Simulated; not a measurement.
**Vibrations at V_Al-H4 in AlP (F-43m)**

Aim: the vibrational modes that V_Al-H4 brings to AlP (F-43m) at charge +1. Model: a cell of 64 host atoms with 1 Al taken out and 4 H put in, relaxed beforehand.

Method: plane-wave PAW DFT, PBE; finite-displacement force constants among the atoms nearest to a defect, the others at rest.

## Step 1: Starting point

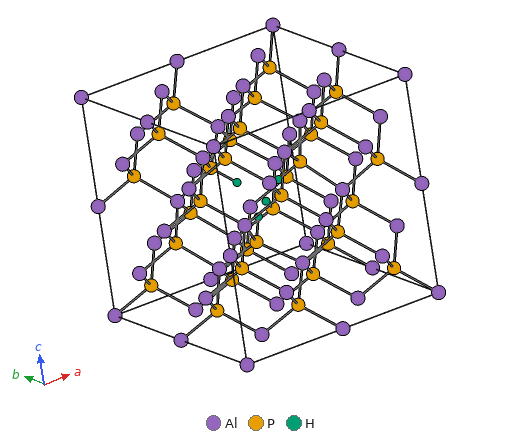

Start, viewed from a free direction; aluminium purple, phosphorus orange, hydrogen teal. Bonds to atoms that aren't drawn are left out. Some periodic images of atoms are drawn too.

The cell holds 67 atoms: 31 Al, 32 P and 4 H. Cell: a = 11.014 Å, b = 11.014 Å, c = 11.014 Å, α = 90.0°, β = 90.0°, γ = 90.0°. It derives from AlP (space group F-43m). Nearest the centre at fractional (0.500, 0.500, 0.500): H64 at 1.22 Å, H66 at 1.22 Å, H67 at 1.23 Å, H65 at 1.23 Å, P8 at 2.64 Å, P46 at 2.64 Å, P53 at 2.64 Å, P31 at 2.64 Å. The cell carries charge +1.

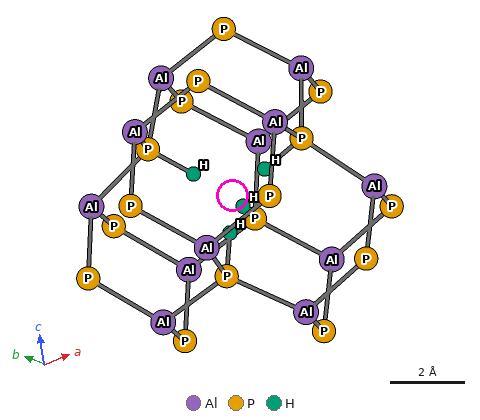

The atoms within 5 Å of the centre. A ring marks the centre wherever it is empty.

The cell's shortest repeat is 11.0 Å.

## Step 2: Vibrational modes, charge +1

Forces under small displacements give the force constants. A mode that lives on the defect needs only the atoms around it, at up to six displacements each.

The 14 atoms nearest to the defect's starting centre are displaced in turn, the others stay at rest.

The choice cuts a shell of neighbours at 3.97 Å, so modes on the outermost atoms depend on the cut, which can also split degenerate modes.

phon.qp1/input.yaml

```yaml
crystal:
  lattice:
    - [11.01445076, 0.0, 0.0]
    - [0.0, 0.0, -11.01445076]
    - [0.0, 11.01445076, 0.0]
  atoms:
    - { symbol: Al, position: [1.035454e-05, 0.00030673463, 5.330357e-05] }
    - { symbol: Al, position: [-0.00033124455, 0.24977283071, 0.2495334706] }
    - { symbol: Al, position: [0.24951027355, -1.326113e-05, 0.2495322434] }
    - { symbol: Al, position: [0.24949425506, 0.24979876422, -0.00028305692] }
    - { symbol: P, position: [0.12351570295, 0.12380242656, 0.37412503956] }
    - { symbol: P, position: [0.12350927478, 0.37436924425, 0.12356445807] }
    - { symbol: P, position: [0.37410306501, 0.12385130629, 0.12357663307] }
    - { symbol: P, position: [0.36163872143, 0.36196606389, 0.36172212286] }
    - { symbol: Al, position: [-2.54635e-06, 0.0002856169, 0.50004932585] }
    - { symbol: Al, position: [0.00033041525, 0.24980785146, 0.7505586643] }
    - { symbol: Al, position: [0.24947991011, 0.00062009519, 0.75056228195] }
    - { symbol: Al, position: [0.24512140124, 0.24542443583, 0.5024937882] }
    - { symbol: P, position: [0.1248959524, 0.12520518587, 0.87515028886] }
    - { symbol: P, position: [0.12446681092, 0.37519436781, 0.6251665629] }
    - { symbol: P, position: [0.37487011923, 0.12473688516, 0.62516661682] }
    - { symbol: P, position: [0.37490625197, 0.37518289533, 0.8756006016] }
    - { symbol: Al, position: [1.189053e-05, 0.50029638671, 2.839091e-05] }
    - { symbol: Al, position: [0.00032703992, 0.75082876915, 0.2495360889] }
    - { symbol: Al, position: [0.24511610814, 0.50273491315, 0.2451856306] }
    - { symbol: Al, position: [0.24948654888, 0.75080675112, 0.00036758754] }
    - { symbol: P, position: [0.12444804661, 0.62543094046, 0.37492927644] }
    - { symbol: P, position: [0.12491136705, 0.8754123162, 0.12494452358] }
    - { symbol: P, position: [0.37486509933, 0.62540094042, 0.12449375912] }
    - { symbol: P, position: [0.3749018531, 0.87586177153, 0.3749262448] }
    - { symbol: Al, position: [1.009299e-05, 0.5003023835, 0.50004859532] }
    - { symbol: Al, position: [-0.00032649504, 0.75079023097, 0.75055181522] }
    - { symbol: Al, position: [0.24519112453, 0.49786077374, 0.75488616745] }
    - { symbol: Al, position: [0.24515405967, 0.75517187883, 0.49758930915] }
    - { symbol: P, position: [0.12354553412, 0.62620182265, 0.87650282185] }
    - { symbol: P, position: [0.12352218326, 0.87676190088, 0.6259637206] }
    - { symbol: P, position: [0.3617001634, 0.63867505803, 0.63838414978] }
    - { symbol: P, position: [0.37407674243, 0.87679990868, 0.87655053421] }
    - { symbol: Al, position: [0.50000679702, 0.00029557152, 7.392828e-05] }
    - { symbol: Al, position: [0.502454478, 0.24547228726, 0.2452051463] }
    - { symbol: Al, position: [0.75049813581, 0.00061388451, 0.24954023702] }
    - { symbol: Al, position: [0.75049962391, 0.24978109102, 0.00037211639] }
    - { symbol: P, position: [0.62511973488, 0.12475695082, 0.37493090147] }
    - { symbol: P, position: [0.62513587043, 0.37519688469, 0.12450116455] }
    - { symbol: P, position: [0.87508917885, 0.12518193367, 0.12494256345] }
    - { symbol: P, position: [0.87556795407, 0.37518645153, 0.37493009626] }
    - { symbol: Al, position: [0.5000133847, 0.00030590342, 0.50005822279] }
    - { symbol: Al, position: [0.49755449656, 0.24540884819, 0.75492191398] }
    - { symbol: Al, position: [0.75053727904, -1.921737e-05, 0.75055936932] }
    - { symbol: Al, position: [0.75486964512, 0.24544829223, 0.49759974855] }
    - { symbol: P, position: [0.62592079549, 0.12379569829, 0.87653484552] }
    - { symbol: P, position: [0.63833229358, 0.36193002024, 0.63840267416] }
    - { symbol: P, position: [0.87649616547, 0.12383532706, 0.62595969498] }
    - { symbol: P, position: [0.87647121043, 0.37438335231, 0.87653142796] }
    - { symbol: Al, position: [0.50001556313, 0.5003082849, 5.009117e-05] }
    - { symbol: Al, position: [0.49754480656, 0.75512644639, 0.24519627864] }
    - { symbol: Al, position: [0.75490579038, 0.4978651531, 0.24516511988] }
    - { symbol: Al, position: [0.75051922681, 0.75080653668, -0.00028297567] }
    - { symbol: P, position: [0.63835378069, 0.63860542903, 0.36170173703] }
    - { symbol: P, position: [0.6259104036, 0.87674754061, 0.1235867078] }
    - { symbol: P, position: [0.87650974995, 0.62622845481, 0.1235496121] }
    - { symbol: P, position: [0.87646478218, 0.87677267006, 0.37413905763] }
    - { symbol: Al, position: [0.50244784844, 0.75520435371, 0.75492641213] }
    - { symbol: Al, position: [0.75484122952, 0.50273274943, 0.75491196273] }
    - { symbol: Al, position: [0.75485473743, 0.75513783078, 0.50249574929] }
    - { symbol: P, position: [0.62511401236, 0.6254314994, 0.87559421142] }
    - { symbol: P, position: [0.62513679288, 0.87586227524, 0.62516884863] }
    - { symbol: P, position: [0.87554011901, 0.62539724716, 0.62516798747] }
    - { symbol: P, position: [0.87512423741, 0.87540343048, 0.87515213106] }
    - { symbol: H, position: [0.43576203619, 0.43620363027, 0.43594477473] }
    - { symbol: H, position: [0.43598585088, 0.56453499715, 0.56422508148] }
    - { symbol: H, position: [0.56408805762, 0.43610386823, 0.56423670885] }
    - { symbol: H, position: [0.56423385035, 0.56431256338, 0.43587745309] }
  host:
    repeats: [2, 2, 2]
    atoms:
      - { symbol: Al, position: [0.0, 0.0, 0.0] }
      - { symbol: Al, position: [0.0, 0.5, 0.5] }
      # ... 6 more atoms of the perfect host
total_charge: 1
basis:
  ecutwfc: 420
  xc_grid: 2
hamiltonian:
  xc: pbe
kpoints:
  mp_grid: { grid: [1, 1, 1] }
scf:
  occupations: { method: fermi_dirac, width: 0.01 }
  max_iter: 100
output: {}
checkpoint:
  read: "../qp1.relax_smeared.run"
  write: "../phon.qp1.run"
  compress: false
  write_wavefunctions: false
  write_every: 100000
phonons:
  supercell: [1, 1, 1]
  displaced_sites: [7, 11, 18, 26, 30, 33, 41, 43, 45, 52, 63, 64, 65, 66]
```

On the command line:

```console
dft run input.yaml --threads 4 --pin off --max-ram 7536MiB --backend cpu --events-out ev --progress --plain --runs-dir out
```

Numbers of over 12 decimals in the logs are rounded to 6 here.

Log:

```text
[... repeated set-up lines and file paths are left out, and long positions are rounded to six places ...]
Engine: dft, aarch64-unknown-linux-gnu
Pseudopotentials: kind: paw
Pseudopotential: Al, paw, valence charge 3, recommended cutoff 420 eV (normal), Al.paw
Pseudopotential: P, paw, valence charge 5, recommended cutoff 420 eV (normal), P.paw
Pseudopotential: H, paw, valence charge 1, recommended cutoff 420 eV (normal), H.paw
Functional definition: PBE
  parameter kappa = 0.804
  parameter beta = 0.066725
  exchange = pbe_x(kappa = kappa, mu = beta*pi^2/3)
  correlation = pbe_c(beta = beta)
Crystal: 67 atoms, lattice volume = 1336.253 Å³
Basis set: ecut = 420 eV, 26001 PW (Γ), exchange–correlation on 150×150×150 points (8 copies of the dense FFT grid, shifted against one another)
Bands: 195, of which v1, the nominal top of the filled ones, is band 128 counted from 1 (127 counted from 0)
Symmetry: 1 space group operations
k-points: 1
Non-local potential: Al, projectors of the file, l = 0: 2, l = 1: 2, l = 2: 1
Non-local potential: P, projectors of the file, l = 0: 2, l = 1: 2, l = 2: 2
Non-local potential: H, projectors of the file, l = 0: 2, l = 1: 1
PAW form: soft (Blöchl's): semilocal exchange-correlation on the pseudo side does not see the compensation charge
PAW one-centre angular grid: Al, 110 points (default); XC on 64 Gauss nodes
PAW one-centre angular grid: P, 110 points (default); XC on 64 Gauss nodes
PAW one-centre angular grid: H, 110 points (default); XC on 64 Gauss nodes
Initial density: read from a saved state, or passed on in memory by an earlier SCF of this step, an earlier step, the calling program or the single point that the run made first
Initial wavefunctions: those read from a saved state, or passed on in memory by an earlier step or the calling program
Functional: x = pbe(κ = 0.804, μ = 0.219515), c = pbe(β = 0.066725)
iter 1 solved again at ethr=2.19e-11 eV; its pass at ethr=3.10e-3 eV (dr2=5.60e-8 eV) is discarded
SCF iter   1: F=—  HF=-40949.176762 eV  |F-HF|=—  |Δ(HF+E_count)|=         —  Δρ=1.95e-6  dr2=5.59e-8  ethr=2.19e-11  ⟨swp⟩=2.0  Hψ=545  notcnv=0
preconditioner: auto → Resta (q_TF=auto, 2.071 Å⁻¹)  ε∞=4.6  [insulator: Δε(μ)=1.738 eV  Ē_g=8.609 eV  σ=0.010 eV  W_gap=1.00  n_scr=202 (ndim 8)  ℏωp=16.3 eV  f_vac=0.000  D(μ)=0.00/eV (n_scr^D=0)  ε∞_Penn≈4.6]
SCF iter   2: F=—  HF=-40949.176762 eV  |F-HF|=—  |Δ(HF+E_count)|=   2.21e-8  Δρ=1.19e-6  dr2=1.89e-8  ethr=2.18e-11  ⟨swp⟩=1.0  Hψ=195  notcnv=0
SCF iter   3: F=—  HF=-40949.176762 eV  |F-HF|=—  |Δ(HF+E_count)|=   1.90e-8  Δρ=2.19e-7  dr2=8.64e-10  ethr=7.38e-12  ⟨swp⟩=2.0  Hψ=303  notcnv=0
SCF iter   4: F=-40949.176762 eV  HF=-40949.176762 eV  |F-HF|=2.91e-11  |Δ(HF+E_count)|=   1.11e-9  Δρ=4.62e-8  dr2=3.36e-11  ethr=1.00e-12  ⟨swp⟩=5.0  Hψ=755  notcnv=0
SCF 1 converged in 4 iterations: F = -40949.176762 eV  dr2 = 3.36e-11
[...]
SCF 2 converged in 8 iterations: F = -40949.176730 eV  dr2 = 4.89e-13
[...]
SCF 3 converged in 8 iterations: F = -40949.176727 eV  dr2 = 3.40e-12
[...]
SCF 4 converged in 8 iterations: F = -40949.176724 eV  dr2 = 4.52e-13
[...]
SCF 5 converged in 8 iterations: F = -40949.176727 eV  dr2 = 4.92e-12
[...]
SCF 6 converged in 8 iterations: F = -40949.176728 eV  dr2 = 4.44e-13
[...]
SCF 7 converged in 8 iterations: F = -40949.176729 eV  dr2 = 5.21e-12
[...]
SCF 8 converged in 7 iterations: F = -40949.176729 eV  dr2 = 6.18e-12
[...]
SCF 9 converged in 8 iterations: F = -40949.176728 eV  dr2 = 5.21e-12
[...]
SCF 10 converged in 8 iterations: F = -40949.176729 eV  dr2 = 4.98e-13
[...]
SCF 11 converged in 8 iterations: F = -40949.176728 eV  dr2 = 5.75e-12
[...]
SCF 12 converged in 7 iterations: F = -40949.176726 eV  dr2 = 5.66e-12
[...]
SCF 13 converged in 8 iterations: F = -40949.176725 eV  dr2 = 3.07e-12
[...]
SCF 14 converged in 8 iterations: F = -40949.176728 eV  dr2 = 4.96e-13
[...]
SCF 81 converged in 8 iterations: F = -40949.176729 eV  dr2 = 5.77e-12
[...]
SCF 82 converged in 7 iterations: F = -40949.176726 eV  dr2 = 5.68e-12
[...]
SCF 83 converged in 8 iterations: F = -40949.176726 eV  dr2 = 4.18e-12
[...]
SCF 84 converged in 8 iterations: F = -40949.176729 eV  dr2 = 4.22e-13
[...]
SCF 85 converged in 8 iterations: F = -40949.176727 eV  dr2 = 3.90e-12
SCF converged after 4 iterations
Free energy (F): -40949.176762 eV
Harris-Foulkes:  -40949.176762 eV  (|F-HF|=2.91e-11)
Internal energy: -40949.176762 eV  (E = F + TS)
E sigma→0 (E₀):  -40949.176762 eV
Fermi energy:    5.563160 eV
--- Per-component energies (eV) ---
  E_band       = 74.530618
  E_kinetic    = 3022.762271
  E_local      = -2822.879567  (includes V_loc(G=0)·N_el)
  E_nonlocal   = 1416.302635
  E_hartree    = 852.026048
  E_xc         = -3234.513378
  E_vxc        = -2884.980957  (∫ρ·V_xc dr)
  E_paw        = -32713.825959  (= ΣΔE_a)
  E_vpaw       = -360.721037  (= ΣTr[D̂ρ^β])
  E_aug_tail   = -0.004826  (compensation charges beyond the density's cutoff)
  E_ewald      = -7469.043986
  E_smearing   = -0.000000  (= −TS)
  E_closure    = -0.000000  (closes the sum)
  E_deformation_potential = 11.706987  (in the stress; not in F)
  Σ components = -40949.176762   (vs F -40949.176762, Δ=0.00e0)
--- Forces (eV/Å), atoms counted from 1 ---
  atom   1  Al    -0.00015340    -0.00024817     0.00030536
  atom   2  Al    -0.00004598     0.00023764    -0.00011749
  [... 5 atoms left out ...]
  atom   8  P     -0.00030646    -0.00032019     0.00010313
  [... 22 atoms left out ...]
  atom  31  P     -0.00053940    -0.00001884     0.00003355
  [... 2 atoms left out ...]
  atom  34  Al    -0.00019639     0.00013785    -0.00001616
  [... 9 atoms left out ...]
  atom  44  Al    -0.00040397     0.00002903     0.00034646
  [... 1 atom left out ...]
  atom  46  P      0.00008460     0.00004498    -0.00011954
  [... 6 atoms left out ...]
  atom  53  P     -0.00003990     0.00004202    -0.00011944
  [... 10 atoms left out ...]
  atom  64  H      0.00038540    -0.00007269     0.00022050
  atom  65  H     -0.00067922    -0.00030934     0.00012259
  atom  66  H      0.00028232    -0.00031441    -0.00010397
  atom  67  H     -0.00010232    -0.00037756    -0.00093084
  max |Σ_I F_I| component: 3.01e-7 eV/Å
--- Band table (eV) ---
  k-point 0: bands = ["-6.7426", "-6.0406", "-6.0002", "-6.0001", [... 187 left out ...] "10.7069", "10.7069", "10.7070", "10.7316"]
--- Phonons: 84 displaced members + reference (amplitude 0.0025 Å, Σ member SCF iterations 640) ---
  symmetry images taken by strict's conditions (phonons.symmetry_images: auto; settled by no image being taken that strict refuses)
  force constants formed among 14 of 67 sites (P 7, Al 11, Al 18, Al 26, P 30, Al 33, Al 41, Al 43, P 45, P 52, H 63, H 64, H 65, H 66); the other 53 at rest. The modes move the named sites alone.
  the frequencies, the zero-point energy and the sums are of the block with the acoustic sum rule laid on its rows. Row sums over every site: 1.3e-4 eV/Å² at the most
  transpose residual: 4.2e-5 eV/Å²
  largest component of a force at the reference: 9.3e-4 eV/Å on a named site, 6.4e-4 eV/Å on a site at rest
  frequencies among the named sites at Γ of the cell (cm⁻¹): 170.80 171.53 173.72 179.13 179.78 189.65 221.05 240.90 267.25 297.73 305.20 305.40 312.21 317.04 320.14 321.61 325.47 329.98 334.08 336.40 342.77 346.98 348.36 352.98 372.75 386.23 392.45 400.58 [...]
  unstable modes among the named sites: 0
  frequencies as built, with no sum rule (cm⁻¹): 170.80 171.53 173.72 179.13 179.78 189.65 221.05 240.90 267.25 297.73 305.20 305.40 312.21 317.04 320.14 321.61 325.47 329.97 334.08 336.40 342.77 346.98 348.36 352.98 372.75 386.23 392.45 400.58 404.17 404.82 [...]
  zero-point energy: 1.444728 eV/cell   skipped modes (ω ≤ 0): 0
  not written: the harmonic force-constant file, the file of eigenvectors (these modes' are written with the force constants), the density of states and the dispersion, which are of every site
```

Wall time 6.4 min (4 threads of Arm Neoverse V2, shared host); peak memory 1.2 GiB.

Reading the cycles: dr2 is the Hartree energy of the density residual (eV), the measure of convergence; HF is the Harris–Foulkes estimate of the energy, which meets the free energy F at convergence.

Frequencies (cm⁻¹): 171, 172, 174, 179, 180, 190, 221, 241, 267, 298, 305, 305, 312, 317, 320, 322, 325, 330, 334, 336, 343, 347, 348, 353, 373, 386, 392, 401, 404, 405, 544, 544, 544, 594, 595, 606, 610, 612, 2397, 2397, 2397, 2412.

The highest modes, neighbours within 0.3 cm⁻¹ together, with the atoms that hold the largest share of the mass-weighted motion:

```csv
mode (cm⁻¹),modes,mostly on,share
2412,1,4 H atoms,0.97
2397,3,4 H atoms,0.97
612,1,3 H atoms,0.88
610,1,4 H atoms,0.92
606,1,4 H atoms,0.94
595,1,4 H atoms,0.91
594,1,4 H atoms,0.92
544,2,4 H atoms,0.86
544,1,4 H atoms,0.86
```

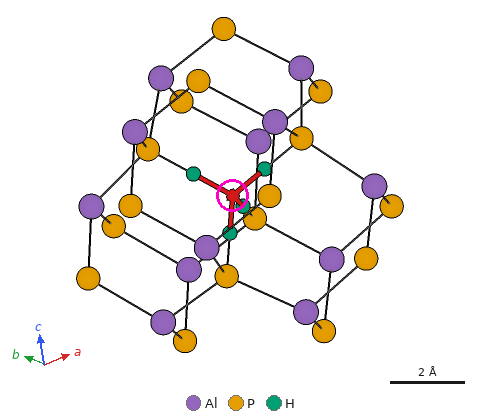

Displacements in the mode at 2412 cm⁻¹; arrows are exaggerated. A ring marks the centre wherever it is empty.

## Step 3: Outcome

```
atoms displaced      : 14
highest modes        : 2412, 2397 (3 modes), 612, 610 cm⁻¹
highest mode lies on : 4 H atoms, share 0.97
```

In words: The highest mode among the displaced atoms lies at 2412 cm⁻¹, with a share of 0.97 on 4 H atoms. More than 3 % above the host's highest zone-centre mode (482 cm⁻¹, from a linear-response run of the host's unit cell, which may be at another functional or a lower cutoff, so it is good to some per cent) lie 2412 cm⁻¹ (4 H atoms), 2397 cm⁻¹ (3 modes, 4 H atoms), 612 cm⁻¹ (3 H atoms), 610 cm⁻¹ (4 H atoms), 606 cm⁻¹ (4 H atoms), 595 cm⁻¹ (4 H atoms) and 4 more. A mode above the host's spectrum can't spread into the crystal, and holding atoms can only lower the highest mode, so that one is local unless the host has higher modes off the zone centre. In the relaxed cell the nearest neighbours of H64 are P8 at 1.42 Å, H67 at 2.00 Å and H65 at 2.00 Å. Deuterium moves the 2397 cm⁻¹ mode to 1723 cm⁻¹, a ratio of 1.391 against √2 = 1.414 for a hydrogen on a fixed wall. These values are harmonic: anharmonicity lowers a free stretch of hydrogen by some per cent, and for hydrogen in a short hydrogen bond or a bridge it is much larger. Limits: harmonic modes at zero temperature, the far atoms held, one cell of 67 atoms sampled at the zone centre, and PBE's own bond lengths, which move frequencies by a few per cent.

[Logs are printed without paths, hosts, clocks, repeated set-up lines and the standing remarks that a program may print on its own settings, such as how far it seeks lower states.]

[Hosts, paths, dates, database ids (printed as entryN), source tags and the programs' standing remarks are cut or masked in the printed files.]

[For some hosts the program warned that the k-mesh of the response run may be too coarse for force constants and the static dielectric constant; such warnings are not shown here.]
